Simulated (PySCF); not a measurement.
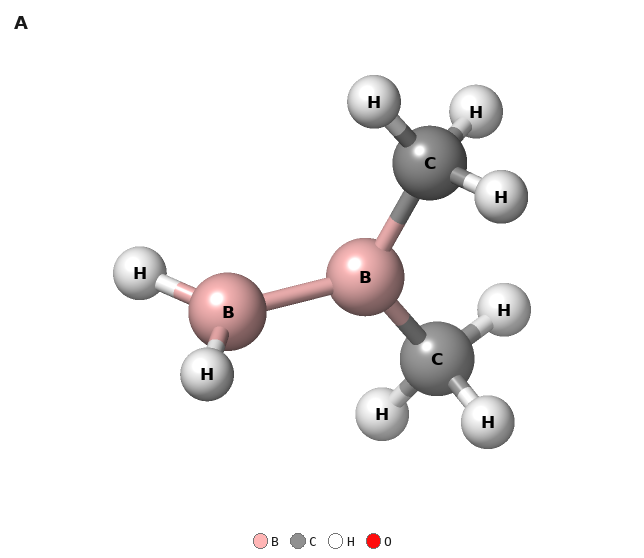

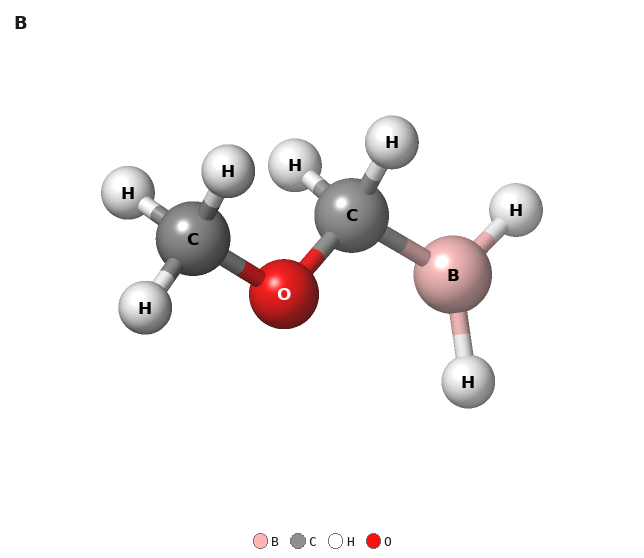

Two related species, optimised with PBE0-D3(BJ)/def2-SVP; properties computed with PySCF 2.14.0. Both: charge 0, singlet.

Question: What are A and B?

Answer: A is C2H8B2 (BB(C)C), B is C2H7BO (BCOC).

Compare them. With B97-D/pcSseg-2: dipole moment (D), HOMO–LUMO gap (eV), HOMO energy (Kohn–Sham orbital) (eV). With HF/pcSseg-2: HOMO energy (Hartree–Fock orbital) (eV).

```json
{"quantity": "dipole moment (D)", "A": "0.79", "B": "1.48"}
{"quantity": "HOMO–LUMO gap (eV)", "A": "4.10", "B": "3.86"}
{"quantity": "HOMO energy (Kohn–Sham orbital) (eV)", "A": "−6.37", "B": "−6.07"}
{"quantity": "HOMO energy (Hartree–Fock orbital) (eV)", "A": "−10.84", "B": "−11.53"}
```

Each is one conformer, and no frequency run is at hand to confirm it as a minimum.

Run times: 6 timed runs behind this (inputs of 11 to 12 atoms) took 12 to 47 s of wall time each (median 23 s), on one thread of Arm Neoverse N1 or Arm Neoverse V1. The hosts were shared, so the times are rough.
